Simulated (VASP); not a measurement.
# Molecules on zinc-blende GaSb(110)

Do small molecules bind whole or split on this face, and how strongly? Model: zinc-blende GaSb(110), 2 x 1, eight layers.

Program: VASP 6.6.1. Level of theory: PBE with D3(BJ); plane waves and PAW (Ga_d, Sb), in the first sound run; inputs show where later runs differ. Results are calculated unless marked as measured.

## Step 1: Set-up

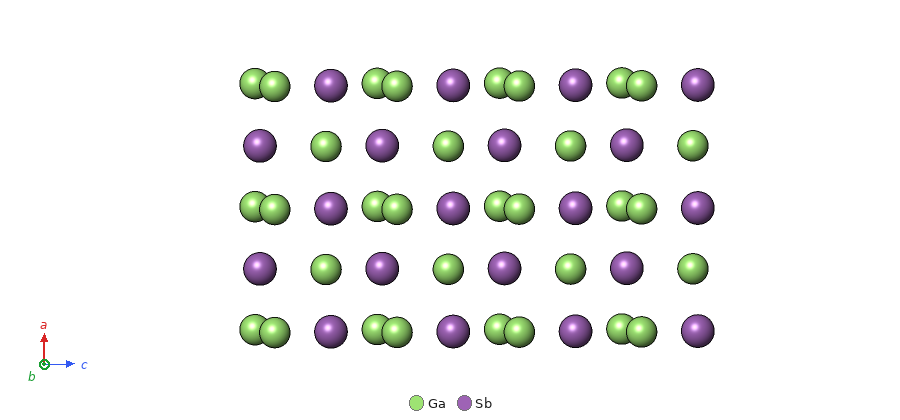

The starting structure, seen from the side, with the c axis across the page (gallium green, antimony purple). Some periodic images of atoms are drawn too.

The cell holds 32 atoms: 16 Ga and 16 Sb. Cell: a = 8.750 Å, b = 6.187 Å, c = 29.313 Å, α = 90.0°, β = 90.0°, γ = 90.0°. It derives from GaSb. Vacuum lies along c.

## Step 2: Relax the state, PBE

State “clean”: the free atoms relax.

Level: PBE with D3(BJ); plane waves and PAW (Ga_d, Sb).

INCAR reads:

```
SYSTEM = GaSb
PREC = Normal
ENCUT = 400
EDIFF = 1E-05
NELM = 120
ISMEAR = 0
SIGMA = 0.05
LREAL = Auto
ALGO = Fast
GGA = PE
IVDW = 12
NBANDS = 168
LASPH = .TRUE.
LORBIT = 11
LWAVE = .FALSE.
LCHARG = .FALSE.
NCORE = 4
IBRION = 2
NSW = 90
ISIF = 2
EDIFFG = -0.04
POTIM = 0.4
MAXMIX = 40
IDIPOL = 3
LDIPOL = .TRUE.
DIPOL = 0.5 0.5 0.5
ISYM = 0
```

POSCAR reads:

```
GaSb
1.0
    8.7503615640      0.0000000000      0.0000000000
    0.0000000000      6.1874400000      0.0000000000
    0.0000000000      0.0000000000     29.3131327370
Ga Sb
16 16
Direct
    0.0000000000      0.0000000000      0.2388008150
    0.0000000000      0.0000000000      0.3880574920
    0.0000000000      0.0000000000      0.5373141690
    0.0000000000      0.0000000000      0.6865708460
    0.5000000000      0.0000000000      0.2388008150
    0.5000000000      0.0000000000      0.3880574920
    0.5000000000      0.0000000000      0.5373141690
    0.5000000000      0.0000000000      0.6865708460
    0.2500000000      0.5000000000      0.3134291540
    0.2500000000      0.5000000000      0.4626858310
    0.2500000000      0.5000000000      0.6119425080
    0.2500000000      0.5000000000      0.7611991850
    0.7500000000      0.5000000000      0.3134291540
    0.7500000000      0.5000000000      0.4626858310
    0.7500000000      0.5000000000      0.6119425080
    0.7500000000      0.5000000000      0.7611991850
    0.2500000000      0.2500000000      0.2388008150
    0.2500000000      0.2500000000      0.3880574920
    0.2500000000      0.2500000000      0.5373141690
    0.2500000000      0.2500000000      0.6865708460
    0.7500000000      0.2500000000      0.2388008150
    0.7500000000      0.2500000000      0.3880574920
    0.7500000000      0.2500000000      0.5373141690
    0.7500000000      0.2500000000      0.6865708460
    0.0000000000      0.7500000000      0.3134291540
    0.0000000000      0.7500000000      0.4626858310
    0.0000000000      0.7500000000      0.6119425080
    0.0000000000      0.7500000000      0.7611991850
    0.5000000000      0.7500000000      0.3134291540
    0.5000000000      0.7500000000      0.4626858310
    0.5000000000      0.7500000000      0.6119425080
    0.5000000000      0.7500000000      0.7611991850
```

KPOINTS reads:

```
Automatic mesh
0
Monkhorst-Pack
2 2 1
0 0 0
```

PAW data sets: Ga_d and Sb (PBE family, release 64).

Command:

```sh
mpirun -np 4 vasp_std
```

Output:

```text
[banner, memory and clock lines left out]
running    4 mpi-ranks, on    1 nodes
[...]
LDA part: xc-table for (Slater+PW92), standard interpolation
 POSCAR, INCAR and KPOINTS ok, starting setup
[...]
entering main loop
       N       E                     dE             d eps       ncg     rms          rms(c)
DAV:   1     0.227189685295E+04    0.22719E+04   -0.10561E+05   728   0.151E+03
DAV:   2     0.211271826519E+03   -0.20606E+04   -0.19991E+04   832   0.393E+02
DAV:   3    -0.883505990039E+02   -0.29962E+03   -0.28800E+03   752   0.151E+02
DAV:   4    -0.113082336414E+03   -0.24732E+02   -0.24164E+02   832   0.415E+01
[...]
RMM:  20    -0.112784194452E+03   -0.58659E-04   -0.56753E-06   389   0.556E-03    0.951E-04
RMM:  21    -0.112784213731E+03   -0.19279E-04   -0.24238E-06   387   0.448E-03    0.635E-04
RMM:  22    -0.112784217274E+03   -0.35421E-05   -0.12329E-06   361   0.325E-03
   1 F= -.12158161E+03 E0= -.12158160E+03  d E =-.121582E+03
[... from here on, the cycles between the ionic steps are left out ...]
   2 F= -.12203667E+03 E0= -.12203667E+03  d E =-.455054E+00
   3 F= -.12276791E+03 E0= -.12276791E+03  d E =-.118630E+01
   5 F= -.12297119E+03 E0= -.12297119E+03  d E =-.138958E+01
   7 F= -.12383990E+03 E0= -.12383990E+03  d E =-.868713E+00
   9 F= -.12404795E+03 E0= -.12404795E+03  d E =-.201386E+00
  11 F= -.12409017E+03 E0= -.12409017E+03  d E =-.379919E-01
  13 F= -.12413698E+03 E0= -.12413698E+03  d E =-.299475E-01
  15 F= -.12414116E+03 E0= -.12414116E+03  d E =-.341295E-01
  17 F= -.12416519E+03 E0= -.12416519E+03  d E =-.165025E-01
  19 F= -.12417707E+03 E0= -.12417707E+03  d E =-.109808E-01
  21 F= -.12417816E+03 E0= -.12417816E+03  d E =-.120699E-01
  23 F= -.12418682E+03 E0= -.12418682E+03  d E =-.812872E-02
  25 F= -.12418929E+03 E0= -.12418929E+03  d E =-.105994E-01
  27 F= -.12419094E+03 E0= -.12419094E+03  d E =-.158313E-02
  28 F= -.12419173E+03 E0= -.12419173E+03  d E =-.237169E-02
[...]
reached required accuracy - stopping structural energy minimisation
```

Run time: 25 min. Hardware: 4 MPI ranks of AMD EPYC 7R43, shared host; peak memory 1.1 GiB; 1.6 h of CPU time.

The logs omit lines about the potential files and the build; timing stands in the text.

OUTCAR, selected parts (step 2):

```text
 Edisp (eV)   -8.84766

 Edisp (eV)   -8.84413

  Total     -15.10898    -6.86586    -2.89703     0.00007     0.00001     0.00001
  in kB     -15.25270    -6.93116    -2.92458     0.00007     0.00001     0.00001
  external pressure =       -8.37 kB  Pullay stress =        0.00 kB

 POSITION                                       TOTAL-FORCE (eV/Angst)
 -----------------------------------------------------------------------------------
      0.00000      0.38700      7.57485        -0.000001     -0.020801      0.013488
      8.75036      6.11459     11.44405        -0.000005      0.012194      0.018710
      8.75036      6.11805     15.77786        -0.000000     -0.015395     -0.000869
      0.00000      6.07115     20.19158        -0.000008      0.004549     -0.027146
      4.37518      0.38700      7.57484         0.000002     -0.020794      0.013499
      4.37518      6.11459     11.44405        -0.000001      0.012180      0.018709
      4.37518      6.11805     15.77786        -0.000005     -0.015381     -0.000874
      4.37518      6.07114     20.19159         0.000007      0.004567     -0.027149
      2.18759      2.97744      9.12152        -0.000002      0.004595      0.027213
      2.18759      3.02433     13.53529         0.000001     -0.015446      0.000854
      2.18759      3.02087     17.86911        -0.000016      0.012210     -0.018830
      2.18759      3.48068     21.73829         0.000009     -0.020744     -0.013550
      6.56277      2.97745      9.12152         0.000001      0.004575      0.027220
      6.56277      3.02433     13.53529        -0.000003     -0.015416      0.000839
[...]
-----------------------------------------------------------------------------------
    total drift:                                0.000004     -0.059536      0.000302

  FREE ENERGIE OF THE ION-ELECTRON SYSTEM (eV)
  ---------------------------------------------------
  free  energy   TOTEN  =      -124.1917315009 eV

  energy  without entropy=     -124.1917315009  energy(sigma->0) =     -124.19173150

 reached required accuracy - stopping structural energy minimisation

[... 3 further parts left out ...]
[key lines of the parts left out:]
E-fermi :   0.7069
```

Numbers from this step:

```
energy(sigma→0) of the program : -124.1917 eV
ionic steps                    : 28
```

## Step 3: Potential of the state, PBE

State “clean”: a tighter run that also writes the potential.

Level: PBE with D3(BJ); plane waves and PAW (Ga_d, Sb).

INCAR reads:

```
SYSTEM = GaSb
PREC = Normal
ENCUT = 400
EDIFF = 1E-06
NELM = 120
ISMEAR = 0
SIGMA = 0.05
LREAL = Auto
ALGO = Fast
GGA = PE
IVDW = 12
NBANDS = 168
LASPH = .TRUE.
LORBIT = 11
LWAVE = .FALSE.
LCHARG = .TRUE.
NCORE = 4
IDIPOL = 3
LDIPOL = .TRUE.
DIPOL = 0.5 0.5 0.5
LVHAR = .TRUE.
LVACPOTAV = .TRUE.
NEDOS = 1500
```

POSCAR reads:

```
GaSb
1.0
    8.7503615640      0.0000000000      0.0000000000
    0.0000000000      6.1874400000      0.0000000000
    0.0000000000      0.0000000000     29.3131327370
Ga Sb
16 16
Direct
    0.0000000237      0.0625466946      0.2584114565
    0.9999999944      0.9882260503      0.3904068161
    0.9999999956      0.9887853746      0.5382522782
    0.0000001840      0.9812060974      0.6888236772
    0.4999999395      0.0625461808      0.2584112840
    0.5000000839      0.9882261127      0.3904068410
    0.5000001395      0.9887850364      0.5382522843
    0.4999997678      0.9812043668      0.6888238625
    0.2500000858      0.4812070197      0.3111753273
    0.2499999768      0.4887859748      0.4617483126
    0.2500002304      0.4882259840      0.6095940760
    0.2499998248      0.5625403132      0.7415887485
    0.7499999118      0.4812084525      0.3111753192
    0.7500000475      0.4887848336      0.4617483779
    0.7499997903      0.4882260834      0.6095941907
    0.7500001249      0.5625409755      0.7415884918
    0.2499999365      0.2708374836      0.2306337081
    0.2500000251      0.2385486057      0.3874822882
    0.2500001521      0.2368064271      0.5357593704
    0.2500002977      0.2330471042      0.6837216484
    0.7500000341      0.2708376938      0.2306338037
    0.7499999737      0.2385487760      0.3874822282
    0.7499999245      0.2368065367      0.5357594510
    0.7499996351      0.2330472254      0.6837216653
    0.0000001949      0.7330500348      0.3162782614
    0.9999998367      0.7368057616      0.4642410867
    0.9999999583      0.7385469889      0.6125175298
    0.0000000750      0.7708349615      0.7693652775
    0.4999998037      0.7330501314      0.3162782960
    0.5000001858      0.7368055420      0.4642410941
    0.4999999569      0.7385469996      0.6125174843
    0.4999998894      0.7708341772      0.7693654631
```

KPOINTS is that of step 2.

Command:

```sh
mpirun -np 4 vasp_std
```

Output:

```text
[... set-up lines as in an earlier step ...]
 entering main loop
       N       E                     dE             d eps       ncg     rms          rms(c)
DAV:   1     0.226914895967E+04    0.22691E+04   -0.10528E+05   368   0.152E+03
DAV:   2     0.232776072371E+03   -0.20364E+04   -0.19803E+04   400   0.392E+02
DAV:   3    -0.885608813668E+02   -0.32134E+03   -0.30969E+03   368   0.151E+02
DAV:   4    -0.115562892813E+03   -0.27002E+02   -0.26461E+02   424   0.432E+01
[...]
RMM:  20    -0.115347600597E+03   -0.10404E-04   -0.15936E-06   255   0.280E-03    0.266E-04
RMM:  21    -0.115347602072E+03   -0.14750E-05   -0.59363E-07   244   0.196E-03    0.147E-04
RMM:  22    -0.115347602368E+03   -0.29614E-06   -0.16679E-07   240   0.145E-03
 -----------------------------------------------------------------------------
|                                                                             |
|           W    W    AA    RRRRR   N    N  II  N    N   GGGG   !!!           |
|           W    W   A  A   R    R  NN   N  II  NN   N  G    G  !!!           |
|           W    W  A    A  R    R  N N  N  II  N N  N  G       !!!           |
|           W WW W  AAAAAA  RRRRR   N  N N  II  N  N N  G  GGG   !            |
|           WW  WW  A    A  R   R   N   NN  II  N   NN  G    G                |
|           W    W  A    A  R    R  N    N  II  N    N   GGGG   !!!           |
|                                                                             |
|     Did not find any points to average over, which means that no vacuum     |
|     field-free region was found. Please increase the size of  your cell     |
|     in the dimension of the dipole correction to obtain accurate            |
|     workfunction values.                                                    |
|                                                                             |
 -----------------------------------------------------------------------------

   1 F= -.12419173E+03 E0= -.12419173E+03  d E =-.473875E-11
```

The job ended after 66 s (4 MPI ranks; peak memory 0.92 GiB).

OUTCAR, selected parts (step 3):

```text
  LATTYP: Found a simple orthorhombic cell.
 ALAT       =     6.1874400000
 B/A-ratio  =     1.4142135623
 C/A-ratio  =     4.7375219375

 Subroutine GETGRP returns: Found  2 space group operations
 (whereof  2 operations were pure point group operations)

The static configuration has the point symmetry C_1h.

 Found      1 irreducible k-points:

   k-points           NKPTS =      1   k-points in BZ     NKDIM =      1   number of bands    NBANDS=    168

   dimension x,y,z NGX =    48 NGY =   30 NGZ =  144
   dimension x,y,z NGXF=    96 NGYF=   60 NGZF=  288

   ENCUT  =  400.0 eV  29.40 Ry    5.42 a.u.  14.27 10.09 47.80*2*pi/ulx,y,z

   NELECT =     288.0000    total number of electrons

 dipolmoment           0.000000      0.000000      0.000002 electrons x Angstroem

 E-fermi :   0.7076

 k-point     1 :       0.2500    0.2500    0.0000
  band No.  band energies     occupation
    ...
    140      -0.1411      2.00000
    141      -0.0064      2.00000
    142       0.0628      2.00000
    143       0.4659      2.00000
    144       0.4674      2.00000
    145       1.8139      0.00000
    146       1.8614      0.00000
    147       2.0478      0.00000
    148       2.0798      0.00000
    149       2.2674      0.00000
    ...

 Edisp (eV)   -8.84413

  Total     -14.87521    -6.62811    -2.63062     0.00000     0.00013     0.00000
  in kB     -15.01670    -6.69115    -2.65564     0.00000     0.00014     0.00000
  external pressure =       -8.12 kB  Pullay stress =        0.00 kB

 POSITION                                       TOTAL-FORCE (eV/Angst)
 -----------------------------------------------------------------------------------
      0.00000      0.38700      7.57485         0.000000     -0.022425      0.010346
      8.75036      6.11459     11.44405         0.000000      0.009399      0.014609
      8.75036      6.11805     15.77786         0.000000     -0.012778      0.000581
      0.00000      6.07115     20.19158         0.000000      0.003659     -0.023377
      4.37518      0.38700      7.57484         0.000000     -0.022425      0.010346
      4.37518      6.11459     11.44405         0.000000      0.009399      0.014609
      4.37518      6.11805     15.77786         0.000000     -0.012778      0.000581
      4.37518      6.07114     20.19159         0.000000      0.003659     -0.023377
      2.18759      2.97744      9.12152         0.000000      0.003673      0.023383
      2.18759      3.02433     13.53529         0.000000     -0.012822     -0.000624
      2.18759      3.02087     17.86911         0.000000      0.009352     -0.014664
      2.18759      3.48068     21.73829        -0.000000     -0.022353     -0.010394
      6.56277      2.97745      9.12152         0.000000      0.003673      0.023383
      6.56277      3.02433     13.53529        -0.000000     -0.012822     -0.000624
      6.56277      3.02087     17.86912         0.000000      0.009352     -0.014664
      6.56277      3.48069     21.73828        -0.000000     -0.022353     -0.010394
      2.18759      1.67579      6.76060         0.000000      0.002257      0.036782
      2.18759      1.47601     11.35832         0.000000     -0.001767     -0.013276
      2.18759      1.46523     15.70479         0.000000      0.008963      0.012964
      2.18759      1.44196     20.04202         0.000000      0.012627      0.019939
      6.56277      1.67579      6.76060         0.000000      0.002257      0.036782
      6.56277      1.47601     11.35832         0.000000     -0.001767     -0.013276
      6.56277      1.46523     15.70479         0.000000      0.008963      0.012964
      6.56277      1.44197     20.04202         0.000000      0.012627      0.019939
      0.00000      4.53570      9.27111         0.000000      0.012631     -0.019920
      8.75036      4.55894     13.60836         0.000000      0.009019     -0.012967
      8.75036      4.56972     17.95481         0.000000     -0.001748      0.013325
      0.00000      4.76950     22.55251         0.000000      0.002311     -0.036707
      4.37518      4.53570      9.27111         0.000000      0.012631     -0.019920
      4.37518      4.55894     13.60836         0.000000      0.009019     -0.012967
      4.37518      4.56972     17.95481         0.000000     -0.001748      0.013325
      4.37518      4.76949     22.55251         0.000000      0.002311     -0.036707
 -----------------------------------------------------------------------------------
    total drift:                               -0.000316     -0.077889      0.000142

  FREE ENERGIE OF THE ION-ELECTRON SYSTEM (eV)
  ---------------------------------------------------
  free  energy   TOTEN  =      -124.1917332283 eV

  energy  without entropy=     -124.1917332283  energy(sigma->0) =     -124.19173323

 vacuum level on the upper side and lower side of the slab         5.372         5.372

 total charge
# of ion       s       p       d       tot
------------------------------------------
    1        0.980   0.621   9.947  11.548
    2        0.915   0.731   9.959  11.605
    3        0.913   0.737   9.960  11.610
    4        0.915   0.714   9.959  11.588
    5        0.980   0.621   9.947  11.548
    6        0.915   0.731   9.959  11.605
    7        0.913   0.737   9.960  11.610
    8        0.915   0.714   9.959  11.588
    9        0.915   0.714   9.959  11.588
   10        0.913   0.737   9.960  11.610
   11        0.915   0.731   9.959  11.605
   12        0.980   0.621   9.947  11.548
   13        0.915   0.714   9.959  11.588
   14        0.913   0.737   9.960  11.610
   15        0.915   0.731   9.959  11.605
   16        0.980   0.621   9.947  11.548
   17        1.184   1.238   0.021   2.443
   18        1.136   1.313   0.026   2.474
   19        1.134   1.320   0.027   2.481
   20        1.138   1.312   0.026   2.475
   21        1.184   1.238   0.021   2.443
   22        1.136   1.313   0.026   2.474
   23        1.134   1.320   0.027   2.481
   24        1.138   1.312   0.026   2.475
   25        1.138   1.312   0.026   2.475
   26        1.134   1.320   0.027   2.481
   27        1.136   1.313   0.026   2.474
   28        1.184   1.238   0.021   2.443
   29        1.138   1.312   0.026   2.475
   30        1.134   1.320   0.027   2.481
   31        1.136   1.313   0.026   2.474
   32        1.184   1.238   0.021   2.443
--------------------------------------------------
tot         33.261  31.945 159.696 224.901

[... 1 part as in an earlier step ...]

[... 3 further parts left out ...]
```

Numbers from this step:

- energy(sigma→0) of the program: -124.1917 eV

(Continued in part 2 of 3.)

[Lines on the potential files, build, host, timing and source positions are cut from VASP's logs without a mark.]

[Logs are printed without paths, hosts, clocks, repeated set-up lines and the standing remarks that a program may print on its own settings, such as how far it seeks lower states.]

[Hosts, paths, dates, database ids (printed as entryN), source tags and the programs' standing remarks are cut or masked in the printed files.]

[In band tables of VASP the shares of atoms and orbitals are scaled to a sum of 1 inside the atoms' spheres.]
